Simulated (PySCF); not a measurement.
**Run report: C2H6NaOS (charge +1), geometry relaxation**

The run: geometry relaxation of C2H6NaOS, charge +1. Method and program: PBE0-D3(BJ)/def2-SVP geometry optimisation, gas phase (PySCF 2.14.0).

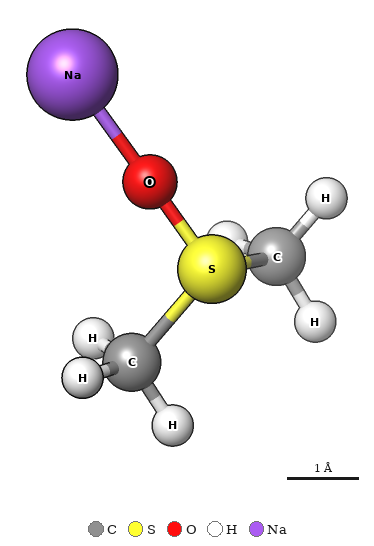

Fig. 1: The starting structure (ball-and-stick view, seen at a tilt). Sticks mark near contacts. Bond lengths as drawn: C–H 1.08 to 1.09 Å, C–S 1.82 Å, Na–O 1.87 Å and O–S 1.51 Å.

## The input
```
{"job": {"xc": "PBE0", "basis": "def2-SVP", "d3": "d3bj", "grid": 1, "kind": "geom"}, "charge": 1, "multiplicity": 1}
C     -1.346181     0.126233    -0.285878
S     -0.113334    -1.207428    -0.170404
C      1.351776    -0.158237    -0.419509
O     -0.076833    -1.537795     1.300669
H     -1.324546     0.543507    -1.286403
H     -1.125566     0.892626     0.452372
H     -2.326590    -0.302158    -0.098679
H      1.360937     0.639605     0.317979
H      2.236740    -0.778236    -0.309553
H      1.323679     0.250521    -1.423254
Na    -0.074153    -1.996642     3.113048
```

The first line tells a small driver script what to run in PySCF; the rest is the geometry in Å.

Launch command:
```bash
OMP_NUM_THREADS=1 python <driver script> task.json out
```

## Output
```
step   0  E = -714.62251841  max force = 0.038377
step   1  E = -714.62951850  max force = 0.010964
step   2  E = -714.63077810  max force = 0.005637
step   3  E = -714.63109233  max force = 0.003629
step   4  E = -714.63125261  max force = 0.001414
step   5  E = -714.63136821  max force = 0.001502
step   6  E = -714.63143030  max force = 0.001065
step   7  E = -714.63145698  max force = 0.000245
step   8  E = -714.63146072  max force = 0.000196
optimisation converged
```

## Trajectory as extended XYZ (Å, eV, eV/Å), 9 frames, from step=0 to step=8
```
11
Properties=species:S:1:pos:R:3:forces:R:3 step=0 energy=-19445.86921
C    -1.3462    0.1262   -0.2859    0.3236  -0.5373  -0.0277
S    -0.1133   -1.2074   -0.1704    0.0740   1.2352  -1.1859
C     1.3518   -0.1582   -0.4195   -0.4342  -0.4586   0.0074
O    -0.0768   -1.5378    1.3007    0.0117   0.0408  -0.5117
H    -1.3245    0.5435   -1.2864    0.0178   0.1772  -0.5204
H    -1.1256    0.8926    0.4524    0.1991   0.2442   0.3240
H    -2.3266   -0.3022   -0.0987   -0.3546  -0.2637   0.0759
H     1.3609    0.6396    0.3180   -0.1146   0.2867   0.3423
H     2.2367   -0.7782   -0.3095    0.2939  -0.3376   0.0460
H     1.3237    0.2505   -1.4232   -0.0201   0.1812  -0.5234
Na   -0.0741   -1.9966    3.1130    0.0033  -0.5681   1.9734
11
Properties=species:S:1:pos:R:3:forces:R:3 step=1 energy=-19446.05969
C    -1.3529    0.1374   -0.3218    0.0352   0.0298   0.0138
S    -0.1099   -1.1561   -0.1815    0.0071  -0.0711   0.3478
C     1.3568   -0.1510   -0.4545   -0.0300   0.0365   0.0170
O    -0.0737   -1.5059    1.3185    0.0011   0.0079   0.1891
H    -1.3385    0.5461   -1.3429    0.0023  -0.0252  -0.0003
H    -1.1361    0.9212    0.4187   -0.0100  -0.0101  -0.0122
H    -2.3315   -0.3212   -0.1251    0.0328  -0.0247   0.0094
H     1.3755    0.6614    0.2867    0.0087  -0.0147  -0.0121
H     2.2322   -0.8038   -0.3354   -0.0382  -0.0181   0.0108
H     1.3352    0.2507   -1.4782   -0.0055  -0.0227   0.0006
Na   -0.0712   -2.1075    3.4059   -0.0036   0.1124  -0.5638
11
Properties=species:S:1:pos:R:3:forces:R:3 step=2 energy=-19446.09397
C    -1.3456    0.1605   -0.3126   -0.0244   0.0030   0.0221
S    -0.1264   -1.1489   -0.1553    0.0153  -0.0559   0.0205
C     1.3554   -0.1806   -0.4591    0.0038   0.0184   0.0272
O    -0.0842   -1.4721    1.3447    0.0047   0.0153   0.2188
H    -1.3323    0.5481   -1.3418    0.0006  -0.0232   0.0075
H    -1.1174    0.9541    0.4133   -0.0035   0.0003  -0.0088
H    -2.3262   -0.2880   -0.1022    0.0131   0.0153   0.0033
H     1.3963    0.6440    0.2670    0.0189   0.0011  -0.0125
H     2.2148   -0.8529   -0.3316   -0.0210   0.0041   0.0036
H     1.3353    0.1999   -1.4909   -0.0040  -0.0214   0.0083
Na   -0.0837   -2.0925    3.3573   -0.0034   0.0429  -0.2899
11
Properties=species:S:1:pos:R:3:forces:R:3 step=3 energy=-19446.10251
C    -1.3584    0.1304   -0.3122    0.0402   0.0323  -0.0149
S    -0.1060   -1.1427   -0.1270   -0.0520  -0.0197  -0.0158
C     1.3562   -0.1561   -0.4514    0.0200  -0.0182  -0.0208
O    -0.0590   -1.4241    1.3812    0.0131   0.1092  -0.1474
H    -1.3630    0.4777   -1.3557   -0.0115  -0.0029   0.0055
H    -1.1366    0.9541    0.3809   -0.0112   0.0097  -0.0066
H    -2.3274   -0.3273   -0.0736    0.0028  -0.0212   0.0061
H     1.3938    0.6901    0.2488   -0.0190   0.0038   0.0059
H     2.2197   -0.8187   -0.3048    0.0137   0.0152  -0.0018
H     1.3323    0.1897   -1.4950    0.0046  -0.0081   0.0032
Na   -0.0648   -2.1011    3.2920   -0.0007  -0.1002   0.1866
11
Properties=species:S:1:pos:R:3:forces:R:3 step=4 energy=-19446.10688
C    -1.3403    0.1918   -0.3023   -0.0276  -0.0229   0.0046
S    -0.1478   -1.1366   -0.1156    0.0347  -0.0292  -0.0450
C     1.3548   -0.2208   -0.4709   -0.0197   0.0237   0.0117
O    -0.0911   -1.4048    1.3943    0.0013   0.0727  -0.0055
H    -1.3394    0.5329   -1.3476   -0.0016  -0.0093  -0.0038
H    -1.0877    1.0111    0.3851    0.0159   0.0015   0.0026
H    -2.3235   -0.2313   -0.0565   -0.0070   0.0195   0.0029
H     1.4240    0.6334    0.2172    0.0154   0.0089  -0.0065
H     2.1972   -0.9087   -0.3204   -0.0080  -0.0133   0.0049
H     1.3345    0.1116   -1.5188    0.0002  -0.0072  -0.0023
Na   -0.0944   -2.1062    3.3203   -0.0035  -0.0445   0.0364
11
Properties=species:S:1:pos:R:3:forces:R:3 step=5 energy=-19446.11002
C    -1.3517    0.1548   -0.3125   -0.0042  -0.0045   0.0229
S    -0.1237   -1.1360   -0.0899   -0.0201  -0.0230  -0.0703
C     1.3524   -0.1904   -0.4744    0.0162  -0.0212   0.0259
O    -0.0615   -1.3605    1.4268    0.0127   0.0351   0.0773
H    -1.3624    0.4655   -1.3670    0.0020  -0.0093  -0.0054
H    -1.1110    0.9980    0.3501   -0.0044   0.0109  -0.0028
H    -2.3253   -0.2796   -0.0488    0.0025   0.0025   0.0050
H     1.4095    0.6804    0.1935   -0.0001   0.0090   0.0002
H     2.2081   -0.8595   -0.3124    0.0048   0.0113   0.0020
H     1.3214    0.1161   -1.5297   -0.0089  -0.0087  -0.0055
Na   -0.0690   -2.1153    3.3495   -0.0005  -0.0021  -0.0492
11
Properties=species:S:1:pos:R:3:forces:R:3 step=6 energy=-19446.11171
C    -1.3511    0.1684   -0.3110   -0.0174  -0.0123   0.0108
S    -0.1357   -1.1223   -0.0325    0.0107  -0.0153  -0.0419
C     1.3479   -0.2253   -0.4956   -0.0034   0.0112   0.0086
O    -0.0484   -1.2530    1.4952   -0.0045  -0.0281   0.0548
H    -1.3801    0.4115   -1.3829    0.0021  -0.0042  -0.0027
H    -1.0910    1.0486    0.2933    0.0072   0.0068   0.0003
H    -2.3228   -0.2396   -0.0017   -0.0002   0.0140   0.0017
H     1.4227    0.6854    0.1149    0.0071   0.0076  -0.0050
H     2.1988   -0.8918   -0.3022   -0.0004  -0.0012   0.0060
H     1.3048    0.0127   -1.5682   -0.0029  -0.0001  -0.0010
Na   -0.0578   -2.1192    3.3742    0.0016   0.0214  -0.0316
11
Properties=species:S:1:pos:R:3:forces:R:3 step=7 energy=-19446.11244
C    -1.3568    0.1450   -0.3126    0.0028   0.0034  -0.0059
S    -0.1193   -1.1281   -0.0475   -0.0048   0.0047   0.0107
C     1.3490   -0.1948   -0.4871    0.0022  -0.0023  -0.0040
O    -0.0394   -1.2799    1.4792    0.0002  -0.0112   0.0092
H    -1.3908    0.3943   -1.3830   -0.0040  -0.0008   0.0005
H    -1.1067    1.0256    0.2957    0.0001   0.0011  -0.0009
H    -2.3225   -0.2768   -0.0036    0.0023  -0.0025   0.0016
H     1.4032    0.7119    0.1317   -0.0050  -0.0009  -0.0003
H     2.2106   -0.8474   -0.2934    0.0022   0.0021   0.0015
H     1.3093    0.0523   -1.5578    0.0017  -0.0005   0.0002
Na   -0.0494   -2.1271    3.3615    0.0023   0.0070  -0.0126
11
Properties=species:S:1:pos:R:3:forces:R:3 step=8 energy=-19446.11254
C    -1.3613    0.1279   -0.3150    0.0064   0.0041   0.0004
S    -0.1082   -1.1295   -0.0475   -0.0101   0.0024   0.0050
C     1.3487   -0.1772   -0.4844    0.0044  -0.0050   0.0007
O    -0.0291   -1.2813    1.4792   -0.0001   0.0000  -0.0065
H    -1.4014    0.3718   -1.3864   -0.0019  -0.0009  -0.0008
H    -1.1192    1.0141    0.2884   -0.0039   0.0016  -0.0009
H    -2.3212   -0.3033   -0.0009    0.0033  -0.0043   0.0005
H     1.3887    0.7316    0.1324   -0.0040  -0.0017  -0.0001
H     2.2182   -0.8180   -0.2860    0.0030   0.0034   0.0004
H     1.3096    0.0668   -1.5558   -0.0002  -0.0003  -0.0010
Na   -0.0377   -2.1280    3.3591    0.0031   0.0007   0.0023
```

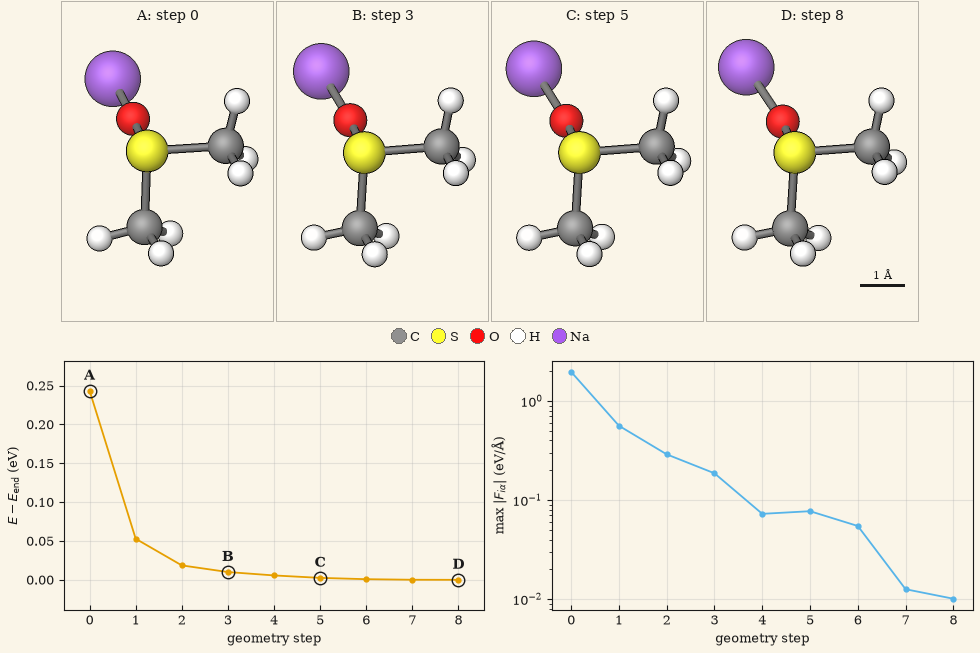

Fig. 2: Frames of the relaxation (ball-and-stick view, seen at a tilt) above the curves, on which the letters mark them (steps are counted from 0).

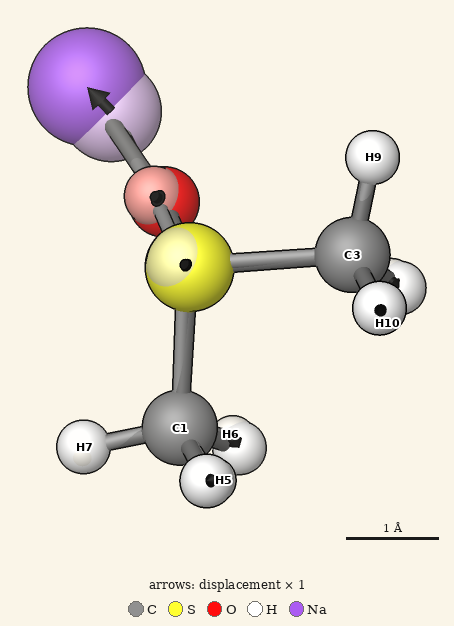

Fig. 3: Start (faint) and end (solid) with the displacements as black arrows, at true length (ball-and-stick view, seen at a tilt). The two geometries are laid on each other by the best rigid fit. Na11 moves most after the best rigid fit: 0.38 Å. Largest moves by element: Na 0.38 Å, O 0.19 Å, H 0.14 Å, S 0.11 Å, C 0.04 Å. Among the contacts that change: O4–Na11 1.870 → 2.062 Å, S2–O4 1.508 → 1.536 Å, S2–C3 1.819 → 1.794 Å, C1–S2 1.820 → 1.795 Å. Among the angles that change: S2–O4–Na11 178.0° → 161.2°, C1–S2–C3 96.6° → 99.1°. The energy falls by 0.243 eV in 8 geometry steps. Largest force component: 2 eV/Å at the start, 0.01 eV/Å at the end. (Atoms are counted from 1 in the order of the input.)

## Results in brief

```tsv
quantity	value
outcome	converged
total energy	−714.631461 hartree
point group	Cs
hardware	1 CPU thread, shared host
wall time	53 s
peak memory	0.45 GiB
```

Hardware: one thread of Arm Neoverse N1. The machine was shared with other jobs.
